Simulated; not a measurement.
# How the magnetic order of one Cr layer on Cu(001) melts

One layer of Cr on Cu(001), with two substrate layers in the cell. Classical Heisenberg spins (768 of them), simulated by Monte Carlo with exchange couplings computed with PBE.

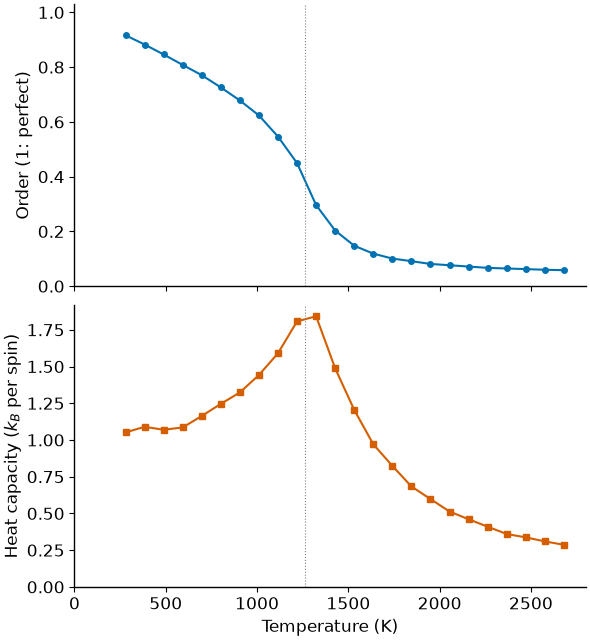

The heat capacity peaks near 1261 K, where the antiferromagnetic order breaks down; the grid of temperatures makes this uncertain by some 104 K. Mean-field theory with the same couplings puts the transition at 2312 K, about 80 % higher, because it leaves out the fluctuations of neighbouring spins. Couplings and temperature belong to the order that was computed; the real material may order differently. Above the peak a little order remains because the simulated piece of crystal is finite, and the scatter of the points is statistical. Towards low temperature the heat capacity tends to one k_B per spin, not to zero: the spins are classical vectors. An easy axis is included, which keeps the order of thin layers alive above zero temperature.

This is a model film: the layers stand at the distances of touching spheres on the lattice of the substrate and weren't relaxed.

Measured cost: 6.7 min on 4 threads of Arm Neoverse V1, shared host (SCF, exchange couplings and bands, from a saved state, PBE, spin-polarised, CrCu2, 6 atoms, k-mesh 7×14×1, cutoff 420 eV). The earlier runs whose files it reads are not counted.
